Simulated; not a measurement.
**SiH$_{5}$O$_{3}$F: molecular dynamics (part 1 of 3)**

System: SiH$_{5}$O$_{3}$F.
Method: RHF/6-31G*.

It belongs to a series of runs on one base structure; here: dynamics from the highest image of the converged band. Figures and captions count atoms from 1; the log counts them from 0 in places.

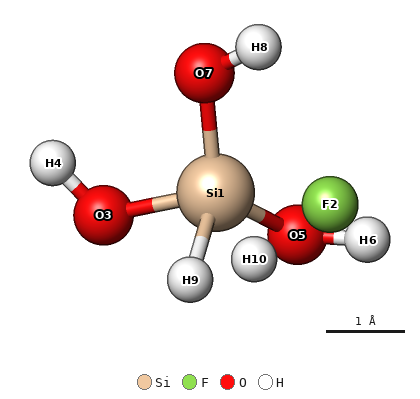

Fig. 1: The starting structure (ball-and-stick view, seen at a tilt; atoms are numbered from 1 in the order of the input).

### The input
```yaml
crystal:
  periodic: [false, false, false]
  atoms:
    - { symbol: Si, position_ang: [0.157171, 0.068908, -0.156003] }
    - { symbol: F, position_ang: [-0.895129, 0.604613, 1.469621] }
    - { symbol: O, position_ang: [1.459507, -0.09625, -1.119714] }
    - { symbol: H, position_ang: [1.84266, -0.961316, -1.159428] }
    - { symbol: O, position_ang: [-0.821845, 1.031917, -1.002893] }
    - { symbol: H, position_ang: [-1.571701, 1.375121, -0.537414] }
    - { symbol: O, position_ang: [-0.166194, -1.464168, 0.26673] }
    - { symbol: H, position_ang: [-0.824285, -1.584979, 0.937276] }
    - { symbol: H, position_ang: [1.071795, 0.907037, 0.94072] }
    - { symbol: H, position_ang: [0.277622, 0.917318, 1.408009] }
basis:
  gaussian: { orbitals: "6-31G*" }
hamiltonian:
  xc: hf
md:
  timestep: 0.5
  n_steps: 200
  ensemble: nve
  temperature: 100.0
  initial_velocities: maxwell_boltzmann
  seed: 8616
```

Run on 1 thread of Arm Neoverse N1, 24 GiB of memory available, shared host.

Run as:
```bash
dft run input.yaml --threads 1 --pin off --max-ram 2048MiB --backend cpu --events-out ev --progress --plain --runs-dir out
```

### What the program printed
```
Engine: dft, aarch64-unknown-linux-gnu
Functional definition: HF
  exchange = exact_x
  correlation = 0
892 factors; integrals over basis functions are off by at most 5.7e-4 eV
mean field evaluation 1: about -16754.2766 eV, gradient 5.5e1 eV
mean field evaluation 2: about -16754.3503 eV, gradient 5.5e1 eV
mean field evaluation 4: about -16759.6086 eV, gradient 2.7e0 eV
mean field evaluation 8: about -16759.6366 eV, gradient 1.5e-1 eV
mean field -16759.63663825 eV, -615.9052863658 hartree, gradient 1.7e-5 eV, S^2 0.000000; 0 other end points of the search recorded, 0 dependent functions left out
the calculation of the forces begins
reference -16759.63663825 eV, -615.9052863658 hartree; 26, 26 occupied and 63, 63 virtual orbitals, 892 factors
md step     0: t =     0.00 fs  T =   100.0 K  F+E_penalty+E_count = -16759.63663825 eV  E_kin = 0.103408 eV  conserved = -16759.53323025 eV  (33 SCF iters)
these checks for a lower state are left out or cut short: starts, cluster_reference, orbital_swaps, neighbouring_geometries, increment
892 factors; integrals over basis functions are off by at most 5.8e-4 eV
mean field evaluation 16: about -16759.6356 eV, gradient 9.6e-4 eV
mean field -16759.63558011 eV, -615.9052474802 hartree, gradient 9.8e-6 eV, S^2 0.000000; 0 other end points of the search recorded, 0 dependent functions left out
the calculation of the forces begins
reference -16759.63558011 eV, -615.9052474802 hartree; 26, 26 occupied and 63, 63 virtual orbitals, 892 factors
md step     1: t =     0.50 fs  T =    99.0 K  F+E_penalty+E_count = -16759.63558011 eV  E_kin = 0.102363 eV  conserved = -16759.53321745 eV  (25 SCF iters)
[... from here on the SCF iterations and repeated set-up lines of each step are left out, up to the last step ...]
md step     2: t =     1.00 fs  T =    96.1 K  F+E_penalty+E_count = -16759.63258758 eV  E_kin = 0.099400 eV  conserved = -16759.53318750 eV  (26 SCF iters)
md step     3: t =     1.50 fs  T =    91.8 K  F+E_penalty+E_count = -16759.62812456 eV  E_kin = 0.094975 eV  conserved = -16759.53314932 eV  (26 SCF iters)
md step     4: t =     2.00 fs  T =    86.7 K  F+E_penalty+E_count = -16759.62278962 eV  E_kin = 0.089677 eV  conserved = -16759.53311235 eV  (25 SCF iters)
md step     5: t =     2.50 fs  T =    81.3 K  F+E_penalty+E_count = -16759.61716743 eV  E_kin = 0.084084 eV  conserved = -16759.53308304 eV  (25 SCF iters)
md step     6: t =     3.00 fs  T =    76.1 K  F+E_penalty+E_count = -16759.61172628 eV  E_kin = 0.078663 eV  conserved = -16759.53306325 eV  (25 SCF iters)
md step     7: t =     3.50 fs  T =    71.3 K  F+E_penalty+E_count = -16759.60678687 eV  E_kin = 0.073736 eV  conserved = -16759.53305087 eV  (25 SCF iters)
md step     8: t =     4.00 fs  T =    67.2 K  F+E_penalty+E_count = -16759.60255192 eV  E_kin = 0.069510 eV  conserved = -16759.53304229 eV  (24 SCF iters)
md step     9: t =     4.50 fs  T =    63.9 K  F+E_penalty+E_count = -16759.59915995 eV  E_kin = 0.066124 eV  conserved = -16759.53303566 eV  (25 SCF iters)
md step    10: t =     5.00 fs  T =    61.6 K  F+E_penalty+E_count = -16759.59671763 eV  E_kin = 0.063686 eV  conserved = -16759.53303139 eV  (25 SCF iters)
md step    11: t =     5.50 fs  T =    60.2 K  F+E_penalty+E_count = -16759.59528977 eV  E_kin = 0.062257 eV  conserved = -16759.53303267 eV  (25 SCF iters)
md step    12: t =     6.00 fs  T =    59.8 K  F+E_penalty+E_count = -16759.59485273 eV  E_kin = 0.061811 eV  conserved = -16759.53304215 eV  (25 SCF iters)
md step    13: t =     6.50 fs  T =    60.1 K  F+E_penalty+E_count = -16759.59525620 eV  E_kin = 0.062197 eV  conserved = -16759.53305898 eV  (25 SCF iters)
md step    14: t =     7.00 fs  T =    61.1 K  F+E_penalty+E_count = -16759.59624088 eV  E_kin = 0.063164 eV  conserved = -16759.53307663 eV  (25 SCF iters)
md step    15: t =     7.50 fs  T =    62.3 K  F+E_penalty+E_count = -16759.59753644 eV  E_kin = 0.064451 eV  conserved = -16759.53308563 eV  (25 SCF iters)
md step    16: t =     8.00 fs  T =    63.8 K  F+E_penalty+E_count = -16759.59901009 eV  E_kin = 0.065933 eV  conserved = -16759.53307706 eV  (25 SCF iters)
md step    17: t =     8.50 fs  T =    65.5 K  F+E_penalty+E_count = -16759.60080580 eV  E_kin = 0.067759 eV  conserved = -16759.53304639 eV  (26 SCF iters)
md step    18: t =     9.00 fs  T =    68.1 K  F+E_penalty+E_count = -16759.60341326 eV  E_kin = 0.070417 eV  conserved = -16759.53299584 eV  (25 SCF iters)
md step    19: t =     9.50 fs  T =    72.2 K  F+E_penalty+E_count = -16759.60763947 eV  E_kin = 0.074708 eV  conserved = -16759.53293187 eV  (25 SCF iters)
md step    20: t =    10.00 fs  T =    79.0 K  F+E_penalty+E_count = -16759.61451047 eV  E_kin = 0.081648 eV  conserved = -16759.53286212 eV  (25 SCF iters)
md step    21: t =    10.50 fs  T =    89.3 K  F+E_penalty+E_count = -16759.62515736 eV  E_kin = 0.092366 eV  conserved = -16759.53279092 eV  (25 SCF iters)
md step    22: t =    11.00 fs  T =   104.5 K  F+E_penalty+E_count = -16759.64074714 eV  E_kin = 0.108028 eV  conserved = -16759.53271961 eV  (33 SCF iters)
md step    23: t =    11.50 fs  T =   125.5 K  F+E_penalty+E_count = -16759.66247246 eV  E_kin = 0.129824 eV  conserved = -16759.53264812 eV  (33 SCF iters)
md step    24: t =    12.00 fs  T =   153.7 K  F+E_penalty+E_count = -16759.69156053 eV  E_kin = 0.158977 eV  conserved = -16759.53258386 eV  (33 SCF iters)
md step    25: t =    12.50 fs  T =   190.1 K  F+E_penalty+E_count = -16759.72917929 eV  E_kin = 0.196623 eV  conserved = -16759.53255613 eV  (34 SCF iters)
md step    26: t =    13.00 fs  T =   235.4 K  F+E_penalty+E_count = -16759.77604922 eV  E_kin = 0.243421 eV  conserved = -16759.53262864 eV  (32 SCF iters)
md step    27: t =    13.50 fs  T =   288.8 K  F+E_penalty+E_count = -16759.83157296 eV  E_kin = 0.298668 eV  conserved = -16759.53290473 eV  (32 SCF iters)
md step    28: t =    14.00 fs  T =   347.1 K  F+E_penalty+E_count = -16759.89246141 eV  E_kin = 0.358969 eV  conserved = -16759.53349244 eV  (32 SCF iters)
md step    29: t =    14.50 fs  T =   403.3 K  F+E_penalty+E_count = -16759.95143650 eV  E_kin = 0.417053 eV  conserved = -16759.53438339 eV  (32 SCF iters)
md step    30: t =    15.00 fs  T =   447.3 K  F+E_penalty+E_count = -16759.99779412 eV  E_kin = 0.462550 eV  conserved = -16759.53524388 eV  (32 SCF iters)
md step    31: t =    15.50 fs  T =   471.2 K  F+E_penalty+E_count = -16760.02263338 eV  E_kin = 0.487308 eV  conserved = -16759.53532577 eV  (32 SCF iters)
md step    32: t =    16.00 fs  T =   478.9 K  F+E_penalty+E_count = -16760.02924133 eV  E_kin = 0.495223 eV  conserved = -16759.53401801 eV  (32 SCF iters)
md step    33: t =    16.50 fs  T =   491.2 K  F+E_penalty+E_count = -16760.03997465 eV  E_kin = 0.507899 eV  conserved = -16759.53207550 eV  (32 SCF iters)
md step    34: t =    17.00 fs  T =   533.8 K  F+E_penalty+E_count = -16760.08364169 eV  E_kin = 0.552001 eV  conserved = -16759.53164028 eV  (32 SCF iters)
md step    35: t =    17.50 fs  T =   611.4 K  F+E_penalty+E_count = -16760.16585485 eV  E_kin = 0.632216 eV  conserved = -16759.53363860 eV  (32 SCF iters)
md step    36: t =    18.00 fs  T =   697.3 K  F+E_penalty+E_count = -16760.25735516 eV  E_kin = 0.721079 eV  conserved = -16759.53627631 eV  (32 SCF iters)
md step    37: t =    18.50 fs  T =   755.9 K  F+E_penalty+E_count = -16760.31903637 eV  E_kin = 0.781621 eV  conserved = -16759.53741574 eV  (32 SCF iters)
md step    38: t =    19.00 fs  T =   769.8 K  F+E_penalty+E_count = -16760.33276934 eV  E_kin = 0.796060 eV  conserved = -16759.53670945 eV  (31 SCF iters)
md step    39: t =    19.50 fs  T =   747.6 K  F+E_penalty+E_count = -16760.30809910 eV  E_kin = 0.773053 eV  conserved = -16759.53504610 eV  (32 SCF iters)
md step    40: t =    20.00 fs  T =   712.5 K  F+E_penalty+E_count = -16760.27013162 eV  E_kin = 0.736777 eV  conserved = -16759.53335475 eV  (31 SCF iters)
md step    41: t =    20.50 fs  T =   689.7 K  F+E_penalty+E_count = -16760.24535556 eV  E_kin = 0.713194 eV  conserved = -16759.53216200 eV  (31 SCF iters)
md step    42: t =    21.00 fs  T =   697.5 K  F+E_penalty+E_count = -16760.25289565 eV  E_kin = 0.721224 eV  conserved = -16759.53167155 eV  (32 SCF iters)
md step    43: t =    21.50 fs  T =   743.5 K  F+E_penalty+E_count = -16760.30074048 eV  E_kin = 0.768800 eV  conserved = -16759.53194026 eV  (32 SCF iters)
md step    44: t =    22.00 fs  T =   823.5 K  F+E_penalty+E_count = -16760.38455544 eV  E_kin = 0.851583 eV  conserved = -16759.53297220 eV  (32 SCF iters)
md step    45: t =    22.50 fs  T =   921.6 K  F+E_penalty+E_count = -16760.48772971 eV  E_kin = 0.953053 eV  conserved = -16759.53467678 eV  (31 SCF iters)
md step    46: t =    23.00 fs  T =  1012.2 K  F+E_penalty+E_count = -16760.58338133 eV  E_kin = 1.046731 eV  conserved = -16759.53665037 eV  (31 SCF iters)
md step    47: t =    23.50 fs  T =  1067.3 K  F+E_penalty+E_count = -16760.64152385 eV  E_kin = 1.103642 eV  conserved = -16759.53788187 eV  (34 SCF iters)
md step    48: t =    24.00 fs  T =  1071.5 K  F+E_penalty+E_count = -16760.64500626 eV  E_kin = 1.108058 eV  conserved = -16759.53694855 eV  (31 SCF iters)
md step    49: t =    24.50 fs  T =  1040.4 K  F+E_penalty+E_count = -16760.60948808 eV  E_kin = 1.075877 eV  conserved = -16759.53361080 eV  (31 SCF iters)
md step    50: t =    25.00 fs  T =  1018.6 K  F+E_penalty+E_count = -16760.58395460 eV  E_kin = 1.053339 eV  conserved = -16759.53061551 eV  (32 SCF iters)
md step    51: t =    25.50 fs  T =  1043.8 K  F+E_penalty+E_count = -16760.61065899 eV  E_kin = 1.079367 eV  conserved = -16759.53129180 eV  (31 SCF iters)
md step    52: t =    26.00 fs  T =  1107.9 K  F+E_penalty+E_count = -16760.68030327 eV  E_kin = 1.145626 eV  conserved = -16759.53467726 eV  (32 SCF iters)
md step    53: t =    26.50 fs  T =  1167.9 K  F+E_penalty+E_count = -16760.74472324 eV  E_kin = 1.207658 eV  conserved = -16759.53706553 eV  (32 SCF iters)
md step    54: t =    27.00 fs  T =  1190.3 K  F+E_penalty+E_count = -16760.76781396 eV  E_kin = 1.230883 eV  conserved = -16759.53693135 eV  (32 SCF iters)
md step    55: t =    27.50 fs  T =  1174.4 K  F+E_penalty+E_count = -16760.74972870 eV  E_kin = 1.214469 eV  conserved = -16759.53526012 eV  (32 SCF iters)
md step    56: t =    28.00 fs  T =  1142.6 K  F+E_penalty+E_count = -16760.71494916 eV  E_kin = 1.181542 eV  conserved = -16759.53340764 eV  (32 SCF iters)
md step    57: t =    28.50 fs  T =  1121.9 K  F+E_penalty+E_count = -16760.69221862 eV  E_kin = 1.160104 eV  conserved = -16759.53211503 eV  (32 SCF iters)
md step    58: t =    29.00 fs  T =  1132.1 K  F+E_penalty+E_count = -16760.70225716 eV  E_kin = 1.170634 eV  conserved = -16759.53162321 eV  (32 SCF iters)
md step    59: t =    29.50 fs  T =  1180.9 K  F+E_penalty+E_count = -16760.75311395 eV  E_kin = 1.221134 eV  conserved = -16759.53198001 eV  (32 SCF iters)
md step    60: t =    30.00 fs  T =  1262.8 K  F+E_penalty+E_count = -16760.83901378 eV  E_kin = 1.305826 eV  conserved = -16759.53318818 eV  (32 SCF iters)
md step    61: t =    30.50 fs  T =  1359.1 K  F+E_penalty+E_count = -16760.94054127 eV  E_kin = 1.405406 eV  conserved = -16759.53513570 eV  (31 SCF iters)
md step    62: t =    31.00 fs  T =  1440.8 K  F+E_penalty+E_count = -16761.02724078 eV  E_kin = 1.489929 eV  conserved = -16759.53731223 eV  (31 SCF iters)
md step    63: t =    31.50 fs  T =  1477.9 K  F+E_penalty+E_count = -16761.06674324 eV  E_kin = 1.528268 eV  conserved = -16759.53847564 eV  (31 SCF iters)
md step    64: t =    32.00 fs  T =  1457.6 K  F+E_penalty+E_count = -16761.04427161 eV  E_kin = 1.507245 eV  conserved = -16759.53702634 eV  (30 SCF iters)
md step    65: t =    32.50 fs  T =  1403.7 K  F+E_penalty+E_count = -16760.98465058 eV  E_kin = 1.451573 eV  conserved = -16759.53307805 eV  (31 SCF iters)
md step    66: t =    33.00 fs  T =  1370.0 K  F+E_penalty+E_count = -16760.94685466 eV  E_kin = 1.416666 eV  conserved = -16759.53018913 eV  (32 SCF iters)
md step    67: t =    33.50 fs  T =  1393.4 K  F+E_penalty+E_count = -16760.97247775 eV  E_kin = 1.440860 eV  conserved = -16759.53161779 eV  (31 SCF iters)
md step    68: t =    34.00 fs  T =  1456.7 K  F+E_penalty+E_count = -16761.04169989 eV  E_kin = 1.506358 eV  conserved = -16759.53534141 eV  (32 SCF iters)
md step    69: t =    34.50 fs  T =  1511.2 K  F+E_penalty+E_count = -16761.10010160 eV  E_kin = 1.562717 eV  conserved = -16759.53738491 eV  (34 SCF iters)
md step    70: t =    35.00 fs  T =  1525.8 K  F+E_penalty+E_count = -16761.11459974 eV  E_kin = 1.577771 eV  conserved = -16759.53682909 eV  (32 SCF iters)
md step    71: t =    35.50 fs  T =  1504.0 K  F+E_penalty+E_count = -16761.09034717 eV  E_kin = 1.555296 eV  conserved = -16759.53505108 eV  (33 SCF iters)
md step    72: t =    36.00 fs  T =  1469.5 K  F+E_penalty+E_count = -16761.05293515 eV  E_kin = 1.519567 eV  conserved = -16759.53336789 eV  (33 SCF iters)
md step    73: t =    36.50 fs  T =  1446.6 K  F+E_penalty+E_count = -16761.02828792 eV  E_kin = 1.495944 eV  conserved = -16759.53234406 eV  (32 SCF iters)
md step    74: t =    37.00 fs  T =  1451.2 K  F+E_penalty+E_count = -16761.03273633 eV  E_kin = 1.500646 eV  conserved = -16759.53209005 eV  (32 SCF iters)
md step    75: t =    37.50 fs  T =  1487.0 K  F+E_penalty+E_count = -16761.07032489 eV  E_kin = 1.537721 eV  conserved = -16759.53260408 eV  (32 SCF iters)
md step    76: t =    38.00 fs  T =  1546.0 K  F+E_penalty+E_count = -16761.13255315 eV  E_kin = 1.598676 eV  conserved = -16759.53387757 eV  (32 SCF iters)
md step    77: t =    38.50 fs  T =  1608.4 K  F+E_penalty+E_count = -16761.19894452 eV  E_kin = 1.663191 eV  conserved = -16759.53575328 eV  (33 SCF iters)
md step    78: t =    39.00 fs  T =  1646.9 K  F+E_penalty+E_count = -16761.24059136 eV  E_kin = 1.703025 eV  conserved = -16759.53756678 eV  (32 SCF iters)
md step    79: t =    39.50 fs  T =  1637.9 K  F+E_penalty+E_count = -16761.23165941 eV  E_kin = 1.693767 eV  conserved = -16759.53789235 eV  (32 SCF iters)
md step    80: t =    40.00 fs  T =  1581.7 K  F+E_penalty+E_count = -16761.17099603 eV  E_kin = 1.635607 eV  conserved = -16759.53538912 eV  (32 SCF iters)
md step    81: t =    40.50 fs  T =  1516.1 K  F+E_penalty+E_count = -16761.09907746 eV  E_kin = 1.567797 eV  conserved = -16759.53128005 eV  (33 SCF iters)
md step    82: t =    41.00 fs  T =  1495.8 K  F+E_penalty+E_count = -16761.07658952 eV  E_kin = 1.546811 eV  conserved = -16759.52977901 eV  (33 SCF iters)
md step    83: t =    41.50 fs  T =  1539.9 K  F+E_penalty+E_count = -16761.12508932 eV  E_kin = 1.592427 eV  conserved = -16759.53266281 eV  (33 SCF iters)
md step    84: t =    42.00 fs  T =  1611.8 K  F+E_penalty+E_count = -16761.20313439 eV  E_kin = 1.666708 eV  conserved = -16759.53642684 eV  (33 SCF iters)
md step    85: t =    42.50 fs  T =  1659.5 K  F+E_penalty+E_count = -16761.25373395 eV  E_kin = 1.716044 eV  conserved = -16759.53768957 eV  (33 SCF iters)
md step    86: t =    43.00 fs  T =  1660.9 K  F+E_penalty+E_count = -16761.25406118 eV  E_kin = 1.717514 eV  conserved = -16759.53654732 eV  (33 SCF iters)
md step    87: t =    43.50 fs  T =  1628.0 K  F+E_penalty+E_count = -16761.21811139 eV  E_kin = 1.683512 eV  conserved = -16759.53459897 eV  (33 SCF iters)
md step    88: t =    44.00 fs  T =  1587.4 K  F+E_penalty+E_count = -16761.17451820 eV  E_kin = 1.641535 eV  conserved = -16759.53298293 eV  (33 SCF iters)
md step    89: t =    44.50 fs  T =  1563.1 K  F+E_penalty+E_count = -16761.14845699 eV  E_kin = 1.616340 eV  conserved = -16759.53211683 eV  (33 SCF iters)
md step    90: t =    45.00 fs  T =  1568.4 K  F+E_penalty+E_count = -16761.15390167 eV  E_kin = 1.621838 eV  conserved = -16759.53206328 eV  (35 SCF iters)
md step    91: t =    45.50 fs  T =  1604.4 K  F+E_penalty+E_count = -16761.19183235 eV  E_kin = 1.659026 eV  conserved = -16759.53280590 eV  (33 SCF iters)
md step    92: t =    46.00 fs  T =  1659.5 K  F+E_penalty+E_count = -16761.25038052 eV  E_kin = 1.716091 eV  conserved = -16759.53428950 eV  (33 SCF iters)
md step    93: t =    46.50 fs  T =  1711.7 K  F+E_penalty+E_count = -16761.30629790 eV  E_kin = 1.770078 eV  conserved = -16759.53621943 eV  (33 SCF iters)
md step    94: t =    47.00 fs  T =  1734.0 K  F+E_penalty+E_count = -16761.33074382 eV  E_kin = 1.793058 eV  conserved = -16759.53768592 eV  (33 SCF iters)
md step    95: t =    47.50 fs  T =  1708.9 K  F+E_penalty+E_count = -16761.30431167 eV  E_kin = 1.767185 eV  conserved = -16759.53712634 eV  (33 SCF iters)
md step    96: t =    48.00 fs  T =  1649.7 K  F+E_penalty+E_count = -16761.23966180 eV  E_kin = 1.705881 eV  conserved = -16759.53378115 eV  (33 SCF iters)
md step    97: t =    48.50 fs  T =  1604.0 K  F+E_penalty+E_count = -16761.18886276 eV  E_kin = 1.658697 eV  conserved = -16759.53016588 eV  (33 SCF iters)
md step    98: t =    49.00 fs  T =  1618.8 K  F+E_penalty+E_count = -16761.20448269 eV  E_kin = 1.674015 eV  conserved = -16759.53046795 eV  (33 SCF iters)
md step    99: t =    49.50 fs  T =  1690.0 K  F+E_penalty+E_count = -16761.28201888 eV  E_kin = 1.747578 eV  conserved = -16759.53444123 eV  (32 SCF iters)
md step   100: t =    50.00 fs  T =  1765.3 K  F+E_penalty+E_count = -16761.36326466 eV  E_kin = 1.825512 eV  conserved = -16759.53775249 eV  (32 SCF iters)
md step   101: t =    50.50 fs  T =  1796.9 K  F+E_penalty+E_count = -16761.39622295 eV  E_kin = 1.858112 eV  conserved = -16759.53811123 eV  (32 SCF iters)
md step   102: t =    51.00 fs  T =  1774.2 K  F+E_penalty+E_count = -16761.37113392 eV  E_kin = 1.834692 eV  conserved = -16759.53644202 eV  (32 SCF iters)
md step   103: t =    51.50 fs  T =  1717.7 K  F+E_penalty+E_count = -16761.31057286 eV  E_kin = 1.776232 eV  conserved = -16759.53434065 eV  (32 SCF iters)
md step   104: t =    52.00 fs  T =  1656.9 K  F+E_penalty+E_count = -16761.24609444 eV  E_kin = 1.713373 eV  conserved = -16759.53272164 eV  (32 SCF iters)
md step   105: t =    52.50 fs  T =  1616.1 K  F+E_penalty+E_count = -16761.20306815 eV  E_kin = 1.671173 eV  conserved = -16759.53189473 eV  (33 SCF iters)
md step   106: t =    53.00 fs  T =  1607.9 K  F+E_penalty+E_count = -16761.19466441 eV  E_kin = 1.662730 eV  conserved = -16759.53193406 eV  (32 SCF iters)
md step   107: t =    53.50 fs  T =  1631.6 K  F+E_penalty+E_count = -16761.22011256 eV  E_kin = 1.687247 eV  conserved = -16759.53286522 eV  (32 SCF iters)
md step   108: t =    54.00 fs  T =  1672.9 K  F+E_penalty+E_count = -16761.26447150 eV  E_kin = 1.729868 eV  conserved = -16759.53460336 eV  (32 SCF iters)
```

Time and hardware: the run behind this (10 atoms in its input) took 9.1 min of wall time on one thread of Arm Neoverse N1. The machine was shared, so the time is rough. The program was a development build.
